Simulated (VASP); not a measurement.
# Gap, carriers and strain in PbF2, part 6 of 10

Aim: the gap of PbF2, the masses at its band edges and their response to strain. The cell is generated by rule, not measured, and may not be a known phase.

VASP 6.6.1, plane waves and PAW; the level of theory is named at each step.

So far, least gap on mesh and path (eV): step 3 (bands on a dense mesh, PBE) 3.31; step 5 (bands with spin-orbit coupling, PBE, spin-orbit coupling) 3.13; step 8 (bands on the mesh of the strain series, PBE) 3.32.

**9. Strained cell, atoms relaxed, strain hydrostatic -0.5 %**

Level of this step: PBE; plane waves and PAW (Pb_d, F); invented cell (VASP).

Strain can move atoms inside the cell where symmetry leaves them free, so a relaxation comes before the gap is read.

Input file INCAR:

```
SYSTEM = PbF2
PREC = Accurate
ENCUT = 520
EDIFF = 1E-06
NELM = 100
ISMEAR = 0
SIGMA = 0.02
LREAL = .FALSE.
ALGO = Normal
GGA = PE
NBANDS = 20
LORBIT = 11
LWAVE = .FALSE.
LCHARG = .FALSE.
KPAR = 4
IBRION = 2
NSW = 30
ISIF = 2
EDIFFG = -0.003
```

Input file POSCAR:

```
PbF2
1.0
    3.5460015468      0.0000000000      0.0000000000
   -1.7730007734      3.0709274209      0.0000000000
    0.0000000000      0.0000000000      5.7808007500
Pb F
1 2
Direct
    0.0000000000      0.0000000000      0.0000000000
    0.3333333330      0.6666666670      0.2255258324
    0.6666666670      0.3333333330      0.7744741676
```

Input file KPOINTS:

```
Automatic mesh
0
Gamma
10 10 6
0 0 0
```

PAW data sets: Pb_d and F (PBE family, release 64).

Started as:

```
mpirun -np 4 vasp_std
```

Log:

```text
[... set-up lines as in an earlier step ...]
 entering main loop
       N       E                     dE             d eps       ncg     rms          rms(c)
DAV:   1     0.307844121392E+03    0.30784E+03   -0.14754E+04  2888   0.152E+03
DAV:   2     0.149697260621E+02   -0.29287E+03   -0.27770E+03  3168   0.422E+02
DAV:   3    -0.144883756113E+02   -0.29458E+02   -0.29083E+02  3468   0.147E+02
DAV:   4    -0.154316639926E+02   -0.94329E+00   -0.94254E+00  3152   0.284E+01
DAV:   5    -0.154637109786E+02   -0.32047E-01   -0.32046E-01  3436   0.536E+00    0.805E+00
DAV:   6    -0.134795171502E+02    0.19842E+01   -0.10568E+01  4228   0.265E+01    0.285E+00
DAV:   7    -0.134619982649E+02    0.17519E-01   -0.46610E-01  2908   0.463E+00    0.156E+00
DAV:   8    -0.134503330089E+02    0.11665E-01   -0.12275E-01  3112   0.394E+00    0.511E-01
DAV:   9    -0.134476415814E+02    0.26914E-02   -0.15923E-02  3648   0.103E+00    0.120E-01
DAV:  10    -0.134484470019E+02   -0.80542E-03   -0.10843E-03  2932   0.252E-01    0.498E-02
DAV:  11    -0.134484843210E+02   -0.37319E-04   -0.13191E-04  3160   0.111E-01    0.975E-03
DAV:  12    -0.134484878526E+02   -0.35317E-05   -0.15770E-05  3168   0.320E-02    0.302E-03
DAV:  13    -0.134484877618E+02    0.90823E-07   -0.21647E-06  2692   0.120E-02
   1 F= -.13448488E+02 E0= -.13448488E+02  d E =-.134485E+02
 curvature:   0.00 expect dE= 0.000E+00 dE for cont linesearch  0.000E+00
 trial: gam= 0.00000 g(F)=  0.150E-02 g(S)=  0.000E+00 ort = 0.000E+00 (trialstep = 0.100E+01)
 search vector abs. value=  0.150E-02
 bond charge predicted
       N       E                     dE             d eps       ncg     rms          rms(c)
DAV:   1    -0.134488858915E+02   -0.39804E-03   -0.53546E-01  2880   0.525E+00    0.712E-02
DAV:   2    -0.134497857592E+02   -0.89987E-03   -0.95840E-03  2904   0.812E-01    0.369E-02
DAV:   3    -0.134497649640E+02    0.20795E-04   -0.10574E-04  3292   0.970E-02    0.259E-02
DAV:   4    -0.134497437656E+02    0.21198E-04   -0.58573E-05  3456   0.800E-02    0.366E-03
DAV:   5    -0.134497452554E+02   -0.14899E-05   -0.14932E-05  2964   0.271E-02    0.321E-03
DAV:   6    -0.134497450964E+02    0.15897E-06   -0.40680E-07  1968   0.673E-03
   2 F= -.13449745E+02 E0= -.13449745E+02  d E =-.125733E-02
 trial-energy change:   -0.001257  1 .order   -0.001254   -0.001496   -0.001013
 step:   3.0934(harm=  3.0934)  dis= 0.01858  next Energy=   -13.450802 (dE=-0.231E-02)
 bond charge predicted
       N       E                     dE             d eps       ncg     rms          rms(c)
DAV:   1    -0.134470460939E+02    0.26992E-02   -0.23459E+00  2880   0.110E+01    0.152E-01
DAV:   2    -0.134510033658E+02   -0.39573E-02   -0.42271E-02  2900   0.171E+00    0.777E-02
DAV:   3    -0.134509090752E+02    0.94291E-04   -0.47433E-04  3292   0.205E-01    0.541E-02
DAV:   4    -0.134508187298E+02    0.90345E-04   -0.23103E-04  3412   0.157E-01    0.932E-03
DAV:   5    -0.134508242541E+02   -0.55244E-05   -0.66840E-05  3036   0.585E-02    0.663E-03
DAV:   6    -0.134508234563E+02    0.79781E-06   -0.21904E-06  2600   0.151E-02
   3 F= -.13450823E+02 E0= -.13450823E+02  d E =-.233569E-02
 curvature:  -1.55 expect dE=-0.316E-06 dE for cont linesearch -0.316E-06
 trial: gam=-0.01156 g(F)=  0.205E-06 g(S)=  0.000E+00 ort = 0.175E-04 (trialstep = 0.142E+01)
 search vector abs. value=  0.128E-09
 reached required accuracy - stopping structural energy minimisation
```

It took 63 s on 4 MPI ranks of Intel Xeon Platinum 8259CL at 2.50GHz (Skylake/Cascade Lake), shared host; peak memory 0.92 GiB.

OUTCAR, selected parts (step 9):

```text
   ENCUT  =  520.0 eV  38.22 Ry    6.18 a.u.   6.59  6.59 10.75*2*pi/ulx,y,z

   NELECT =      28.0000    total number of electrons

 E-fermi :   0.5694

 k-point     1 :       0.0000    0.0000    0.0000
  band No.  band energies     occupation
    ...
     10      -2.1873      2.00000
     11      -1.9230      2.00000
     12      -1.8952      2.00000
     13      -1.8952      2.00000
     14      -0.9419      2.00000
     15       4.3772      0.00000
     16       8.5680      0.00000
     17       9.4197      0.00000
     18       9.4197      0.00000
     19      14.6355      0.00000
    ...

  Total        3.8392305      3.8392305     -0.1223777      0.0000000     -0.0000000     -0.0000000
  in kB       97.7143374     97.7143374     -3.1147020      0.0000000     -0.0000000     -0.0000000
  external PRESSURE =      64.1046576 kB  Pullay stress =       0.0000000 kB

 POSITION                                       TOTAL-FORCE (eV/Angst)
 -----------------------------------------------------------------------------------
      0.00000      0.00000      0.00000        -0.000000      0.000000      0.000000
     -0.00000      2.04728      1.32230         0.000000      0.000000      0.001456
      1.77300      1.02364      4.45850        -0.000000     -0.000000     -0.001456
 -----------------------------------------------------------------------------------
    total drift:                                0.000000     -0.000000     -0.000000

  FREE ENERGIE OF THE ION-ELECTRON SYSTEM (eV)
  ---------------------------------------------------
  free  energy   TOTEN  =       -13.4508234563 eV

  energy  without entropy=      -13.4508234563  energy(sigma->0) =      -13.45082346

[... 4 parts as in an earlier step ...]

[... 13 further parts left out ...]
```

CONTCAR:

```
PbF2
   1.00000000000000
     3.5460015467999999    0.0000000000000000    0.0000000000000000
    -1.7730007734000000    3.0709274208999999    0.0000000000000000
     0.0000000000000000    0.0000000000000000    5.7808007500000000
  Pb              F
     1     2
Direct
     0.0000000000000000    0.0000000000000000    0.0000000000000000
     0.3333333329999988    0.6666666670000012    0.2287406416660970
     0.6666666670000012    0.3333333329999988    0.7712593583339030
```

Relaxation path:

```tsv
step	energy less that of the first step (eV)	largest force (eV/Å)
1	0.0000	0.1245
2	-0.0013	0.0843
3	-0.0023	0.0015
```

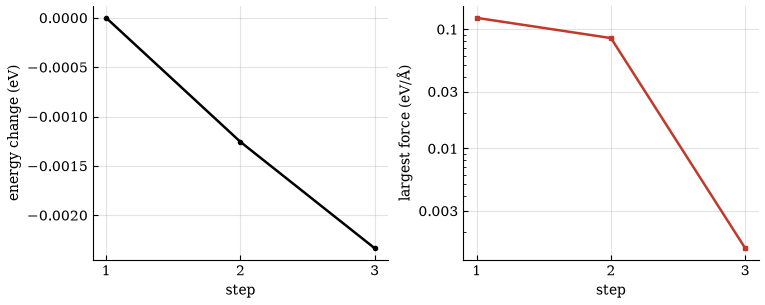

Energy and largest force along the relaxation.

The atoms that moved most (Å):

```tsv
atom	dx	dy	dz	length
F3	0.000	0.000	-0.019	0.019
F2	0.000	0.000	0.019	0.019
```

Final coordinates:

```
Pb F
1.0
     3.54600    0.00000    0.00000
    -1.77300    3.07093    0.00000
     0.00000    0.00000    5.78080
Pb F
1 2
Direct
  0.00000 0.00000 0.00000
  0.33333 0.66667 0.22874
  0.66667 0.33333 0.77126
```

Numbers from this step:

- SCF cycles: 25
- bands: 20
- free energy (TOTEN): -13.45 eV
- Fermi energy: 0.5694 eV
- pressure: 6.410 GPa
- valence top at k: 0.3, 0.3, 0.5
- gap on the k-mesh: 3.349 eV
- least direct gap on the k-mesh: 3.818 eV

The relaxation ends 0.8 meV an atom lower, with a largest force of 0.0015 eV/Å.

**10. Bands of the strained cell, strain hydrostatic -0.5 %**

The gap is read at the strained, relaxed geometry.

INCAR, as its differences from that of step 9:

```diff
@@ -10,3 +10,3 @@
 GGA = PE
-NBANDS = 20
+NBANDS = 27
 LORBIT = 11
@@ -15,5 +15,2 @@
 KPAR = 4
-IBRION = 2
-NSW = 30
 ISIF = 2
-EDIFFG = -0.003
```

Input file POSCAR:

```
PbF2
1.0
    3.5460015468      0.0000000000      0.0000000000
   -1.7730007734      3.0709274209      0.0000000000
    0.0000000000      0.0000000000      5.7808007500
Pb F
1 2
Direct
    0.0000000000      0.0000000000      0.0000000000
    0.3333333330      0.6666666670      0.2287406417
    0.6666666670      0.3333333330      0.7712593583
```

KPOINTS is that of step 9.

Input file KPOINTS_OPT:

```
Line mode
16
Line-mode
Reciprocal
  0.00000000   0.00000000   0.00000000 GAMMA
  0.50000000   0.00000000   0.00000000 M

  0.50000000   0.00000000   0.00000000 M
  0.33333333   0.33333333   0.00000000 K

  0.33333333   0.33333333   0.00000000 K
  0.00000000   0.00000000   0.00000000 GAMMA

  0.00000000   0.00000000   0.00000000 GAMMA
  0.00000000   0.00000000   0.50000000 A

  0.00000000   0.00000000   0.50000000 A
  0.50000000   0.00000000   0.50000000 L

  0.50000000   0.00000000   0.50000000 L
  0.33333333   0.33333333   0.50000000 H

  0.33333333   0.33333333   0.50000000 H
  0.00000000   0.00000000   0.50000000 A

  0.50000000   0.00000000   0.50000000 L
  0.50000000   0.00000000   0.00000000 M

  0.33333333   0.33333333   0.00000000 K
  0.33333333   0.33333333   0.50000000 H
```

Started as:

```
mpirun -np 4 vasp_std
```

Log:

```text
[... set-up lines as in an earlier step ...]
 entering main loop
       N       E                     dE             d eps       ncg     rms          rms(c)
DAV:   1     0.294847619541E+03    0.29485E+03   -0.13645E+04  3915   0.112E+03
DAV:   2     0.121228028462E+02   -0.28272E+03   -0.25854E+03  4103   0.346E+02
DAV:   3    -0.147340258200E+02   -0.26857E+02   -0.26574E+02  4682   0.113E+02
DAV:   4    -0.154678252599E+02   -0.73380E+00   -0.73313E+00  4739   0.199E+01
DAV:   5    -0.154926530323E+02   -0.24828E-01   -0.24825E-01  5285   0.375E+00    0.808E+00
DAV:   6    -0.134829265780E+02    0.20097E+01   -0.86565E+00  5874   0.197E+01    0.283E+00
DAV:   7    -0.134676137006E+02    0.15313E-01   -0.47697E-01  4312   0.354E+00    0.162E+00
DAV:   8    -0.134559689362E+02    0.11645E-01   -0.15044E-01  4617   0.319E+00    0.711E-01
DAV:   9    -0.134500234565E+02    0.59455E-02   -0.20566E-02  5339   0.946E-01    0.139E-01
DAV:  10    -0.134508269112E+02   -0.80345E-03   -0.15307E-03  4264   0.243E-01    0.706E-02
DAV:  11    -0.134508194857E+02    0.74255E-05   -0.18553E-04  4610   0.104E-01    0.117E-02
DAV:  12    -0.134508238848E+02   -0.43991E-05   -0.19931E-05  4519   0.282E-02    0.479E-03
DAV:  13    -0.134508236505E+02    0.23437E-06   -0.51670E-06  4778   0.144E-02
   1 F= -.13450824E+02 E0= -.13450824E+02  d E =-.637674E-16
 Start KPOINTS_OPT (optional k-point list driver)
k-point batch [1-72\144]
       N       E                     dE             ncg
DAV:   1     0.309392597349E+04   -0.35055E+05     3929
DAV:   2    -0.169080886975E+05   -0.20002E+05     4050
DAV:   3    -0.190584692059E+05   -0.21504E+04     4660
DAV:   4    -0.191213946488E+05   -0.62925E+02     4690
DAV:   5    -0.191234037227E+05   -0.20091E+01     5264
DAV:   6    -0.191234822199E+05   -0.78497E-01     5143
DAV:   7    -0.191234856723E+05   -0.34524E-02     5686
DAV:   8    -0.191234857185E+05   -0.46123E-04     4392
DAV:   9    -0.191234857205E+05   -0.20197E-05     3764
DAV:  10    -0.191234857206E+05   -0.16660E-06     3180
k-point batch [73-144\144]
       N       E                     dE             ncg
DAV:   1     0.272816821267E+04   -0.64955E+05     3918
DAV:   2    -0.170342345744E+05   -0.19762E+05     4135
DAV:   3    -0.190913474869E+05   -0.20571E+04     4615
DAV:   4    -0.191514755765E+05   -0.60128E+02     4657
DAV:   5    -0.191534414463E+05   -0.19659E+01     5290
DAV:   6    -0.191535115319E+05   -0.70086E-01     4976
DAV:   7    -0.191535151160E+05   -0.35841E-02     5705
DAV:   8    -0.191535151428E+05   -0.26832E-04     4093
DAV:   9    -0.191535151438E+05   -0.95811E-06     3357
```

The job ended after 90 s (4 MPI ranks; peak memory 1.2 GiB; 5.3 min of CPU time).

Parts of OUTCAR (step 10):

```text
   NELECT =      28.0000    total number of electrons

 E-fermi :   0.5532

 k-point     1 :       0.0000    0.0000    0.0000
  band No.  band energies     occupation
    ...
     10      -2.1872      2.00000
     11      -1.9228      2.00000
     12      -1.8952      2.00000
     13      -1.8952      2.00000
     14      -0.9419      2.00000
     15       4.3770      0.00000
     16       8.5682      0.00000
     17       9.4194      0.00000
     18       9.4194      0.00000
     19      14.6352      0.00000
    ...

  Total        3.8371479      3.8371479     -0.1211301      0.0000000      0.0000000      0.0000000
  in kB       97.6613342     97.6613342     -3.0829477      0.0000000      0.0000000      0.0000000
  external PRESSURE =      64.0799069 kB  Pullay stress =       0.0000000 kB

 POSITION                                       TOTAL-FORCE (eV/Angst)
 -----------------------------------------------------------------------------------
      0.00000      0.00000      0.00000         0.000000      0.000000      0.000000
     -0.00000      2.04728      1.32230        -0.000000      0.000000      0.001101
      1.77300      1.02364      4.45850         0.000000     -0.000000     -0.001101
 -----------------------------------------------------------------------------------
    total drift:                                0.000000     -0.000000     -0.000000

  FREE ENERGIE OF THE ION-ELECTRON SYSTEM (eV)
  ---------------------------------------------------
  free  energy   TOTEN  =       -13.4508236505 eV

  energy  without entropy=      -13.4508236505  energy(sigma->0) =      -13.45082365

[... 8 parts as in an earlier step ...]

[... 9 further parts left out ...]
```

Numbers from this step:

* SCF cycles: 13
* bands: 27
* Fermi energy: 0.5532 eV
* pressure: 6.408 GPa
* least gap on mesh and path: 3.324 eV
* least direct gap on mesh and path: 3.818 eV
* valence top at k: 0.3333, 0.3333, 0.5

The electronic bands at the labelled points (eV, zero at the valence-band top; v1 is the highest filled band, c1 the lowest empty one):

```tsv
point	v4	v3	v2	v1	c1	c2	c3	c4
Γ	-2.40	-2.37	-2.37	-1.41	3.90	8.10	8.95	8.95
M	-3.11	-2.34	-2.33	-0.22	3.60	6.96	7.94	10.15
K	-3.31	-2.46	-2.46	-0.03	4.97	4.97	7.24	11.04
Γ	-2.40	-2.37	-2.37	-1.41	3.90	8.10	8.95	8.95
A	-2.66	-2.35	-2.35	-1.00	3.32	8.94	8.94	10.06
L	-2.98	-2.38	-2.32	-0.29	3.66	6.63	7.94	9.77
H	-3.39	-2.33	-2.33	0.00	4.97	4.97	6.89	11.38
A	-2.66	-2.35	-2.35	-1.00	3.32	8.94	8.94	10.06
jump to L	-2.98	-2.38	-2.32	-0.29	3.66	6.63	7.94	9.77
M	-3.11	-2.34	-2.33	-0.22	3.60	6.96	7.94	10.15
jump to K	-3.31	-2.46	-2.46	-0.03	4.97	4.97	7.24	11.04
H	-3.39	-2.33	-2.33	0.00	4.97	4.97	6.89	11.38
```

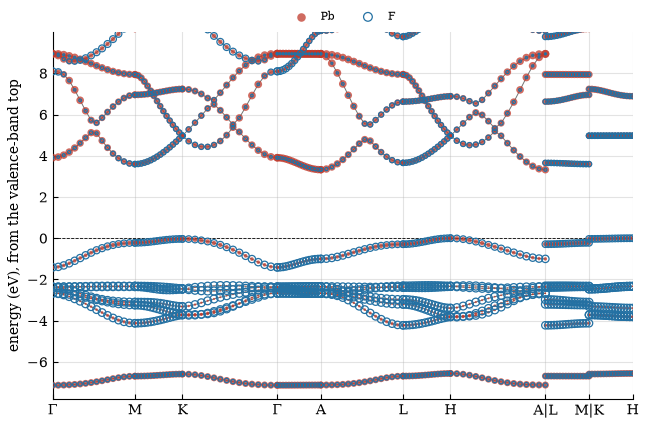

Electronic bands along the path; dots are coloured as in the legend, and their area grows with the weight.

The value for the least gap on mesh and path stays at 3.32 eV, as in step 8 (changed since: strain hydrostatic -0.5 %).

**11. Strained cell, atoms relaxed, strain hydrostatic 0.5 %**

INCAR, as its differences from that of step 10:

```diff
@@ -10,3 +10,3 @@
 GGA = PE
-NBANDS = 27
+NBANDS = 20
 LORBIT = 11
@@ -15,2 +15,5 @@
 KPAR = 4
+IBRION = 2
+NSW = 30
 ISIF = 2
+EDIFFG = -0.003
```

Input file POSCAR:

```
PbF2
1.0
    3.5816397532      0.0000000000      0.0000000000
   -1.7908198766      3.1017910131      0.0000000000
    0.0000000000      0.0000000000      5.8388992500
Pb F
1 2
Direct
    0.0000000000      0.0000000000      0.0000000000
    0.3333333330      0.6666666670      0.2255258324
    0.6666666670      0.3333333330      0.7744741676
```

KPOINTS is that of step 10.

Started as:

```
mpirun -np 4 vasp_std
```

Log:

```text
[... set-up lines as in an earlier step ...]
 entering main loop
       N       E                     dE             d eps       ncg     rms          rms(c)
DAV:   1     0.308393323638E+03    0.30839E+03   -0.14546E+04  2884   0.149E+03
DAV:   2     0.138958546278E+02   -0.29450E+03   -0.27955E+03  3188   0.419E+02
DAV:   3    -0.147214988856E+02   -0.28617E+02   -0.28317E+02  3452   0.145E+02
DAV:   4    -0.155680584769E+02   -0.84656E+00   -0.84605E+00  3136   0.271E+01
[...]
DAV:  11    -0.135241636534E+02   -0.32392E-04   -0.16424E-04  3196   0.121E-01    0.944E-03
DAV:  12    -0.135241676908E+02   -0.40374E-05   -0.15347E-05  3324   0.313E-02    0.326E-03
DAV:  13    -0.135241676924E+02   -0.16248E-08   -0.22477E-06  2788   0.129E-02
   1 F= -.13524168E+02 E0= -.13524168E+02  d E =-.135242E+02
[...]
N       E                     dE             d eps       ncg     rms          rms(c)
DAV:   1    -0.135245667248E+02   -0.39903E-03   -0.51503E-01  2880   0.514E+00    0.673E-02
[...]
DAV:   5    -0.135253863859E+02   -0.10204E-05   -0.13976E-05  2964   0.258E-02    0.312E-03
DAV:   6    -0.135253859733E+02    0.41259E-06   -0.40805E-07  2004   0.646E-03
   2 F= -.13525386E+02 E0= -.13525386E+02  d E =-.121828E-02
 trial-energy change:   -0.001218  1 .order   -0.001218   -0.001439   -0.000997
 step:   3.2530(harm=  3.2530)  dis= 0.01916  next Energy=   -13.526508 (dE=-0.234E-02)
[...]
N       E                     dE             d eps       ncg     rms          rms(c)
DAV:   1    -0.135223321389E+02    0.30542E-02   -0.26156E+00  2880   0.116E+01    0.150E-01
DAV:   2    -0.135267473374E+02   -0.44152E-02   -0.46566E-02  2888   0.177E+00    0.866E-02
DAV:   3    -0.135266450341E+02    0.10230E-03   -0.53887E-04  3288   0.212E-01    0.603E-02
DAV:   4    -0.135265260771E+02    0.11896E-03   -0.28932E-04  3324   0.178E-01    0.914E-03
DAV:   5    -0.135265306457E+02   -0.45686E-05   -0.71978E-05  3012   0.595E-02    0.691E-03
DAV:   6    -0.135265289627E+02    0.16830E-05   -0.22601E-06  2660   0.151E-02    0.926E-04
DAV:   7    -0.135265289310E+02    0.31746E-07   -0.40194E-07  1808   0.549E-03
   3 F= -.13526529E+02 E0= -.13526529E+02  d E =-.236124E-02
[...]
reached required accuracy - stopping structural energy minimisation
```

Run time: 48 s. Hardware: 4 MPI ranks; peak memory 0.95 GiB; 2.8 min of CPU time.

From OUTCAR (step 11):

```text
  Total        3.5435851      3.5435851     -0.1373062      0.0000000      0.0000000      0.0000000
  in kB       87.5241753     87.5241753     -3.3913708      0.0000000      0.0000000      0.0000000
  external PRESSURE =      57.2189933 kB  Pullay stress =       0.0000000 kB

 POSITION                                       TOTAL-FORCE (eV/Angst)
 -----------------------------------------------------------------------------------
      0.00000      0.00000      0.00000        -0.000000      0.000000     -0.000000
     -0.00000      2.06786      1.29766         0.000000     -0.000000     -0.001163
      1.79082      1.03393      4.54124        -0.000000      0.000000      0.001163
 -----------------------------------------------------------------------------------
    total drift:                               -0.000000     -0.000000     -0.000000

  FREE ENERGIE OF THE ION-ELECTRON SYSTEM (eV)
  ---------------------------------------------------
  free  energy   TOTEN  =       -13.5265289310 eV

  energy  without entropy=      -13.5265289310  energy(sigma->0) =      -13.52652893

[... 2 parts as in an earlier step ...]

[... 2 further parts left out ...]
[key lines of the parts left out:]
E-fermi :   0.3969
```

Step by step:

```tsv
step	energy less that of the first step (eV)	largest force (eV/Å)
1	0.0000	0.1221
2	-0.0012	0.0846
3	-0.0024	0.0012
```

The atoms that moved most (Å):

```tsv
atom	dx	dy	dz	length
F2	0.000	0.000	-0.019	0.019
F3	0.000	0.000	0.019	0.019
```

Final coordinates:

```cif
data_structure
_symmetry_space_group_name_H-M 'P 1'
_symmetry_Int_Tables_number 1
_cell_length_a 3.5816
_cell_length_b 3.5816
_cell_length_c 5.8389
_cell_angle_alpha 90.000
_cell_angle_beta 90.000
_cell_angle_gamma 120.000
_cell_volume 64.87
loop_
_atom_site_label
_atom_site_type_symbol
_atom_site_fract_x
_atom_site_fract_y
_atom_site_fract_z
_atom_site_occupancy
Pb1 Pb 0.00000 0.00000 0.00000 1
F2 F 0.33333 0.66667 0.22224 1
F3 F 0.66667 0.33333 0.77776 1
```

The relaxation ends 0.8 meV an atom lower, with a largest force of 0.0012 eV/Å.

(Continued in part 7 of 10.)

[Lines on the potential files, build, host, timing and source positions are cut from VASP's logs without a mark.]

[Logs are printed without paths, hosts, clocks, repeated set-up lines and the standing remarks that a program may print on its own settings, such as how far it seeks lower states.]

[Hosts, paths, dates, database ids (printed as entryN), source tags and the programs' standing remarks are cut or masked in the printed files.]

[In band tables of VASP the shares of atoms and orbitals are scaled to a sum of 1 inside the atoms' spheres.]
